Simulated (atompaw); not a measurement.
**Pseudopotential generation, with input and output: B**

- system: boron (B, Z = 5), core [He], reference valence 2s1.75 2p1.25, valence charge 3.
- method: PAW (atompaw) potential, PBE, scalar-relativistic, made with atompaw 4.2.0.5

**Input file**
```
B 5
GGA-PBE scalarrelativistic loggrid 1500 logderivrange -3 5 201
2 2 0 0 0 0
2 0 1.75
2 1 1.25
0 0 0
c
v
v
1
3.00 2.40 2.36 1.80
y
3.65
n
y
0.2
n
custom polynom2 7 10 vanderbiltortho besselshape
bessel
1.45
1.45
3.00
3.00
```

The lines that ask for output files, and the closing END, are left off the end of the input.

Launched with:
```bash
atompaw < B.input > B.log
```

**Log**
```
 Completed calculations for B (AE)

 Exchange-correlation type: GGA, Perdew-Burke-Ernzerhof

 Radial integration grid is logarithmic
 r0 =   1.4561695E-03 h =   7.2808477E-03   n =      1500 rmax =   8.0000000E+01

 Scalar relativistic calculation

 AEatom converged in  25 iterations
   nz     =   5.00
   delta  =       4.607005916304E-17

 All Electron Orbital energies:
  n  l      occupancy      energy
  1  0      2.0000000E+00 -1.3295417E+01
  2  0      1.7500000E+00 -7.0353867E-01
  2  1      1.2500000E+00 -2.7397612E-01

 Total energy
   Total                    :      -49.09907845133890

 ---
 Completed calculations for B (SC)

 Exchange-correlation type: GGA, Perdew-Burke-Ernzerhof

 Radial integration grid is logarithmic
 r0 =   1.4561695E-03 h =   7.2808477E-03   n =      1500 rmax =   8.0000000E+01

 Scalar relativistic calculation

 SCatom converged in   1 iterations
   nz     =   5.00
   delta  =       2.435411397592E-17

 Valence Electron Orbital energies:
  n  l      occupancy      energy
   2  0      1.7500000E+00 -7.0353867E-01
   2  1      1.2500000E+00 -2.7397612E-01

 Total energy
   Total                    :      -49.09907845123463
   Valence                  :      -10.86080612864010

 PAW parameters:
       lmax =            1
         rc =    3.0197718083114879
        irc =         1050
   rc_shape =    2.4093400745962392
    rc_vloc =    2.3744891540029629
    rc_core =    1.8002303400446913
   Vloc: truncated form - Vps(r)=A.sin(qr)/r for r<rc
   Projector type: improved polynomial pseudization + Vanderbilt ortho.
   Bessel compensation charge shape zeroed at   2.4093E+00

 Number of basis functions     4
 No.   n  nodes  l      Energy         Cp coeff         Occ
  1    2    1    0   -0.7035387E+00 -0.5829359E+01  0.1750000E+01
  2  999    2    0    0.3650000E+01  0.1989221E-02  0.0000000E+00
  3    2    0    1   -0.2739761E+00 -0.3033195E+02  0.1250000E+01
  4  999    1    1    0.2000000E+00 -0.1378273E+01  0.0000000E+00

 Eigenvalues of overlap operator (in the basis of projectors):
    1        1.21611343E-03
    2        5.03717678E-01
    3        3.85328990E+00
    4        6.89825207E+02

 Orbital leakage outside PAW augmentation regions
   orb  is_core?  %out_of_sphere
   1 0    T           0.00
   2 0    F          11.28
   2 1    F          22.81

 Summary of PAW energies
   Total valence energy     :    -10.86081171712521
   Smooth energy            :      1.88504112143802
   One center               :    -12.74585283856323
   Smooth kinetic           :      1.42795646039434
   Vloc energy              :      0.62258448821188
   Smooth exch-corr         :     -1.18504858279876
   One-center xc            :     -6.38728979386415
```

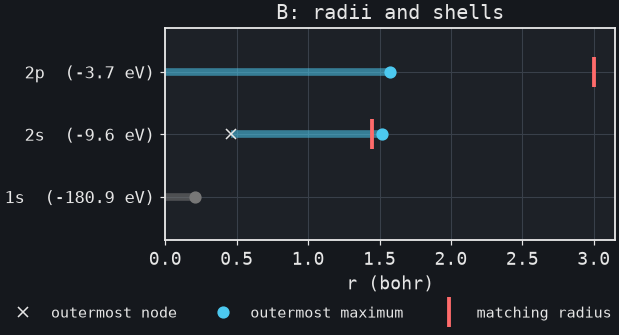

**Figure 1.** Outer shells of the all-electron reference atom: each bar runs from the outermost node (or the nucleus) to the outermost maximum of u(r); the tick is the radius chosen for the pseudo-wave. Shells without a tick have no pseudo-wave of their own. Levels, nodes and maxima are from ld1.x, scalar-relativistic.

- Radii against the shells: 2s: 1.45 bohr, between node and maximum; 2p: 3.00 bohr, outside the maximum.

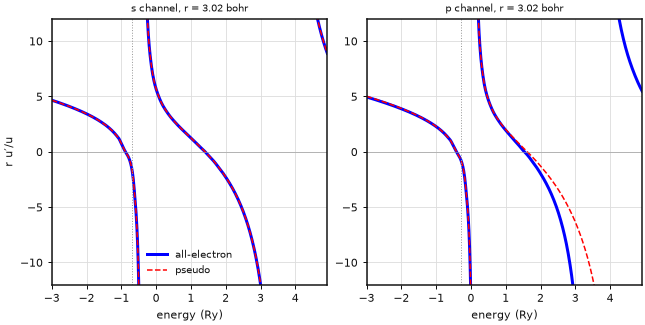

**Figure 2.** Logarithmic derivatives r u′/u at the test radius against energy, all-electron atom (solid) and pseudo-atom (dashed). Here u = r R(r). The dotted line marks the reference energy of the channel.

- Ghost states: the plot shows none: pseudo and all-electron curves have the same branches in all channels drawn. The separate test gives: no ghost state below the valence levels in the s, p, d, f channels.
- Zeros of the logarithmic derivative: s: all-electron -0.9 and 1.4 Ry, pseudo -0.9 and 1.4 Ry; p: all-electron -0.4 and 1.5 Ry, pseudo -0.4 and 1.6 Ry.

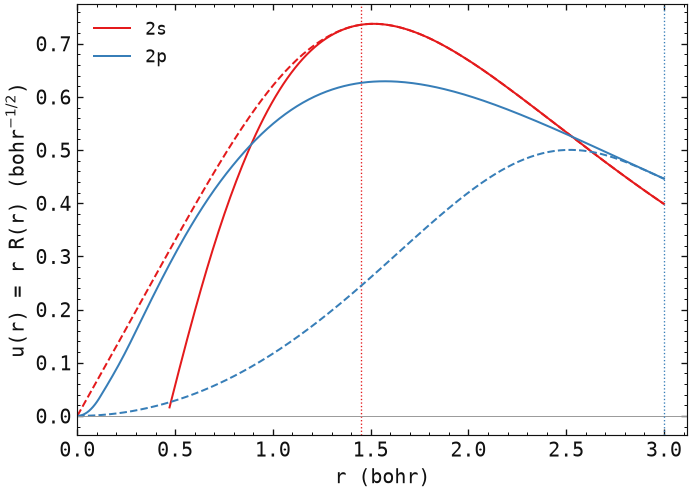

**Figure 3.** Partial waves u(r) = r R(r), all-electron (solid) and pseudo (dashed). Dotted lines mark the matching radii. The innermost oscillations of some all-electron curves aren't drawn. Pseudo-waves: 2s has no node; 2p has no node.

**Summary**

- outcome: generated
- cutoffs needed: 10 Ry and 18 Ry (the cutoffs, on a coarse ladder, from which the occupation-weighted sum of valence levels, in a spherical-Bessel basis at the reference potential, stays within 10 and 1 mRy of its value at 400 Ry); ghost states and empty shells don't enter this sum
- ghost test: no ghost state below the valence levels in the s, p, d, f channels (spherical-Bessel basis up to 400 Ry, 20 bohr box)
- lowest eigenvalue of the overlap operator S in a Bessel basis (separate test): 0.46 (s channel)
- overlap eigenvalues printed by atompaw (projector basis): 0.00122, 0.504, 3.85, 690
- share of each valence orbital outside the PAW sphere: 2s 11 %, 2p 23 %
- range over which the phases arctan(r u′/u) at the test radius agree within 0.05 rad (a looser test near the poles than one of phase shifts): s: over the whole range computed; p: up to about 1.2 Ry
- valence energy, all-electron and PAW: −10.8608 and −10.8608 Ry
- hardware: 1 CPU thread, shared host
- wall time: 0.59 s
